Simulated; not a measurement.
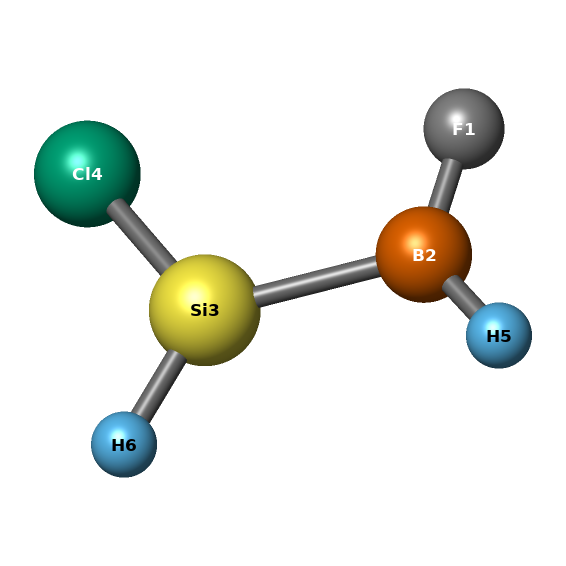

The atoms are numbered. State: charge +1, singlet. The geometry was computed by an optimisation with PBE0-D4/def2-TZVP. No frequency run is at hand to confirm it as a minimum.

Give the bond lengths.

```
   bond  length (Å)   order
  F1–B2       1.287  single
 B2–Si3       2.109  single
  B2–H5       1.189  single
Si3–Cl4       1.963  single
 Si3–H6       1.479  single
```

Time and hardware: the PBE0-D4/def2-TZVP relaxation behind this (6 atoms in its input) took 35 s of wall time on 2 threads of Arm Neoverse N1. The host was shared, and the program was a development build.
